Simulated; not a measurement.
## 2H-NbSTe bilayer, 2H (AA'): dipole of the cell against applied field, fitted and tested on a withheld row

System: 2H-NbSTe bilayer, 2H (AA'), 2 Te, 2 Nb and 2 S in the cell. Cell as run: a = 3.489, b = 3.489, c = 27.861 Å, angles 90.0, 90.0, 120.0°, 6 atoms. From the study “2H-NbSTe bilayer (2H stacking) in a perpendicular field”.

Method: plane-wave DFT, PBE-D4, built-in PAW; response to a field along the normal, atoms held. The program's warnings: xc potential rough in thin density. There is no gap over 0.03 eV, with or without the field. The main runs have no spin polarisation; a magnetic state could lie lower and would change these results.

Computed values, one withheld:

| applied field (V/Å) | dipole of the cell (e·Å) |
| --- | --- |
| -0.05 | -0.0714 |
| 0 | -0.0360 |
| 0.05 | -0.0006 |
| 0.1 | 0.0349 |
| 0.2 | ? |
| 0.3 | 0.1767 |

Fit the rows given and predict the dipole of the cell at applied field = 0.2 V/Å.

**Law.** In a weak field the induced dipole is proportional to the field, so the points should lie on a straight line whose intercept is the permanent dipole. In symbols, p = c0 + c1 F, with dipole of the cell in e·Å.

**Fit.** Least squares on 5 rows: the means are 0.08 for F and 0.02072 for the value; the sums about the means are Sxx = 0.073 and Sxy = 0.051752. So c1 = Sxy/Sxx = 0.708932 and c0 = 0.02072 − c1 × 0.08 = -0.035995.

```csv
applied field (V/Å),computed,fit,computed − fit
-0.05,-0.0714,-0.07144,0.00004
0,-0.0360,-0.03599,0.00000
0.05,-0.0006,-0.00055,-0.00005
0.1,0.0349,0.03490,0.00000
0.3,0.1767,0.17668,0.00002
```

The slope, 0.709 e Å²/V, is the response of the cell; times 14.40 eV Å it is a polarisability volume α of 10.2 Å³. Over the cell's area of 10.54 Å², 4πα/A = 12.2 Å, which in a slab model is d (1 − 1/ε).

**Prediction.** At applied field = 0.2 V/Å the law predicts 0.10579 e·Å. The computed value is 0.1058 e·Å, within one unit of its last digit of the prediction. The row lies between fitted rows, so this is an interpolation. The miss is of the size of the rounding of the printed values.

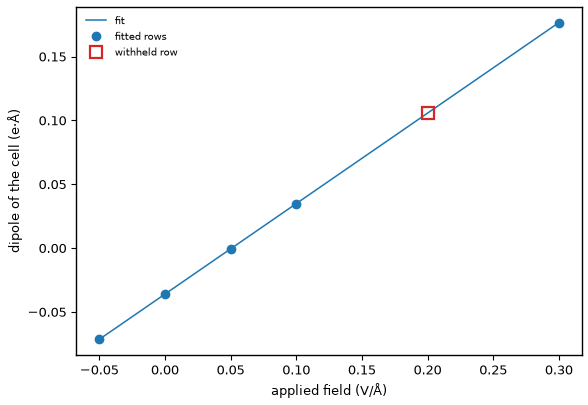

The rows, the fitted law and the withheld row.

Measured cost of this study's runs, whether or not they are used above (PBE-D4, NbTeS, 6 atoms, k-mesh 18×18×1, cutoff 420 eV), all on 4 threads of Arm Neoverse V2, shared host:

| run | runs | wall time |
| --- | --- | --- |
| SCF, bands and DOS | 2 | 35 to 38 s each |
| SCF and bands | 4 | 28 to 30 s each |

[Logs are printed without paths, hosts, clocks, repeated set-up lines and the standing remarks that a program may print on its own settings, such as how far it seeks lower states.]

[Hosts, paths, dates, database ids (printed as entryN), source tags and the programs' standing remarks are cut or masked in the printed files.]

[Maps of the electrostatic potential energy from the program leave out the sawtooth potential of an applied field or a dipole correction, so their vacuum need not be flat; planar profiles and work functions include it.]
